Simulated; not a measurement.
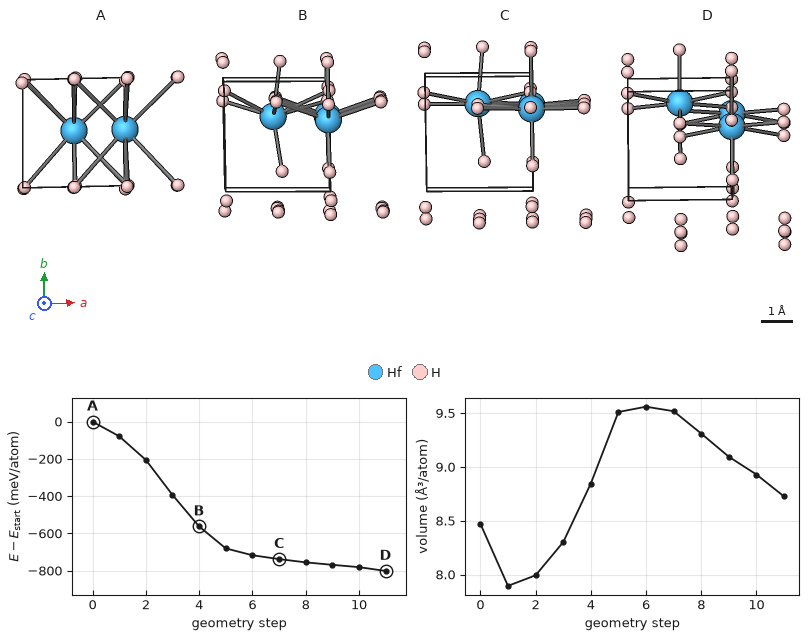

Frames of a relaxation of solid HfH3 (a generated structure, set up in P1) (coarse preliminary run), marked on the history of the run. The picture is a ball-and-stick view of the cell of the calculation, seen along the c axis.

The calculation used an electronic-structure code, DFT PBE, scalar-relativistic, plane waves, PAW. Settings: plane-wave cutoff 420 eV; k-point mesh 6 × 6 × 4; occupations gaussian; smearing width 0.2 eV; no spin polarisation; cell and atoms relaxed; force threshold 0.025 eV/Å; at most 60 steps.

### Describe the path.

The run was cut off at its time limit before the relaxation converged, so the last structure is only a point on the way. Over 11 geometry steps the energy falls by 801 meV per atom. Largest force component: 4.4 eV/Å at the start, 0.24 eV/Å at the end. The pressure goes from −1.60 to −1.17 GPa. The atom that moves furthest relative to the cell is an H atom (1.53 Å roughly along −b). By element the largest moves are H 1.53 Å, Hf 1.10 Å. Cell: a 3.344 → 3.355 Å (+0.3 %), b 3.493 → 3.528 Å (+1.0 %), c 5.805 → 5.959 Å (+2.7 %), α 90.2° → 98.2°, β 89.7° → 90.0°, γ 88.8° → 89.8°. Volume +3.0 %. Near-neighbour distances that change, for instance: H–Hf 2.604 → 4.258 Å, H–Hf 2.641 → 4.268 Å, H–Hf 2.630 → 4.176 Å, H–Hf 2.632 → 4.129 Å. Among the angles between lasting bonds that change: H–Hf–H 97.3° → 175.0°, H–Hf–H 131.2° → 65.2°, H–Hf–H 132.5° → 75.7°. The space group stays P1 (No. 1). Cost: 9.6 min on 1 thread of AMD EPYC (Zen 3), with other jobs on the host, peak memory 0.44 GiB. From step 0 to 4: an H atom moves most (0.73 Å), volume +4.4 %, energy −562 meV per atom. From step 4 to 7: an H atom moves most (0.52 Å), volume +7.6 %, energy −175 meV per atom. From step 7 to 11: an H atom moves most (0.69 Å), volume −8.3 %, energy −63.6 meV per atom.

```csv
step,"E − E(0), meV/atom","largest force component, eV/Å","pressure, GPa","volume, Å³/atom"
0,0.00,4.3897,-1.60,8.473
1,-78.51,1.8193,4.27,7.895
2,-205.28,3.2238,6.47,7.993
3,-393.24,3.3803,7.86,8.301
4,-562.43,2.9956,5.87,8.845
5,-680.25,0.6049,0.27,9.511
6,-716.97,0.4060,-0.19,9.560
7,-737.62,0.2345,-1.14,9.518
8,-755.14,0.2586,-1.14,9.310
9,-768.39,0.2813,-0.52,9.095
10,-780.81,0.2788,-0.16,8.930
11,-801.20,0.2427,-1.17,8.726
```
